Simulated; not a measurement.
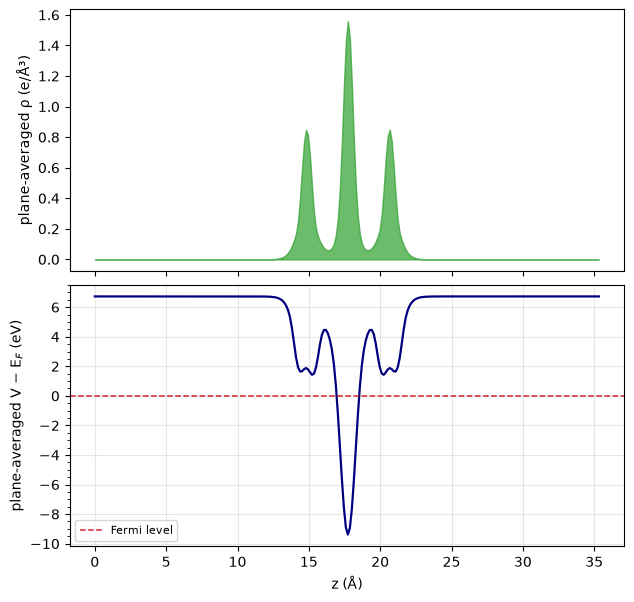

The picture shows: NaHgI2. Plane average of the electrostatic potential energy of an electron and of the valence electron density across the slab.

A structure generated by program, which may or may not match a known phase; computed without spin polarisation.

The calculation used an electronic-structure code, DFT PBE, scalar-relativistic, plane waves, PAW.

In a PAW calculation such maps are meaningful between the atoms, not at the nuclei.

> What is the work function?

The potential is flat in the vacuum, 6.73 eV above the Fermi level; this is the work function, the same on both faces.

> How thick is the slab, and how wide the vacuum?

The outermost nuclei are 5.8 Å apart, in 3 atomic planes; the rest of the cell's height, 29.6 Å, is vacuum.

The PBE cell relaxation behind this (4 atoms in its input) took 5 min on one thread of Intel Xeon Platinum 8259CL (Skylake/Cascade Lake), with a peak memory of 1.1 GiB. The host was shared, and the program was a development build.
